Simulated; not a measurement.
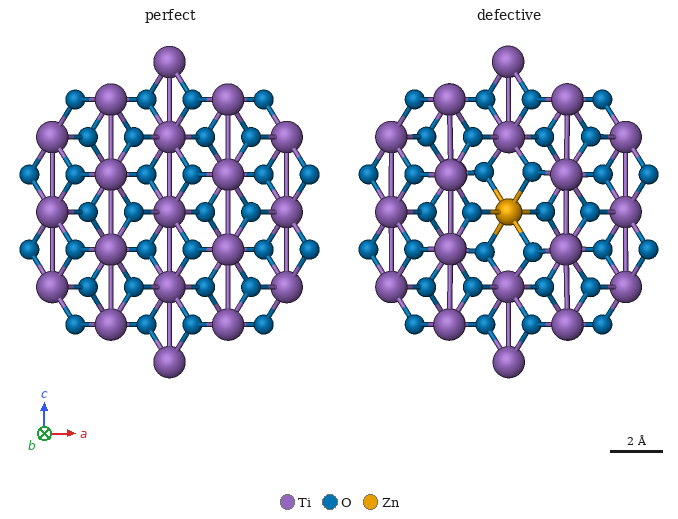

Left: perfect TiO₂. Right: the same region with one point defect, after relaxing the atoms in a supercell of 72 sites. A ball-and-stick model of the atoms within 6.0 Å of one point, in a slice 5.0 Å thick across the line of sight, seen along the b axis.

These are results of an electronic-structure code, DFT, PBEsol, PAW, plane waves, not measurements. Settings: plane-wave cutoff 420 eV; k-point mesh 1 × 1 × 1; mesh shifted by (0.25, 0.25, 0.25); collinear spin. Fermi-Dirac smearing of 0.01 eV. The axes drawn are those of the host's conventional cell.

**What kind of defect was made?**

A titanium atom is replaced by zinc.

The charge state of the cell is 0.

**What does the relaxation do around it?**

In the host the Ti atom has 6 O at 1.94 to 1.97 Å; the Zn atom ends with 6 O at 2.03 to 2.06 Å. Of the host's atoms, an oxygen atom moves furthest from its site, by 0.13 Å. The cell ends without a net magnetic moment.

The PBEsol relaxation behind this (72 atoms in its input) took 16 s of wall time on one NVIDIA GB200 GPU, with 8 threads of Arm Neoverse V2. The machine was shared, so the time is rough. The program was a development build.
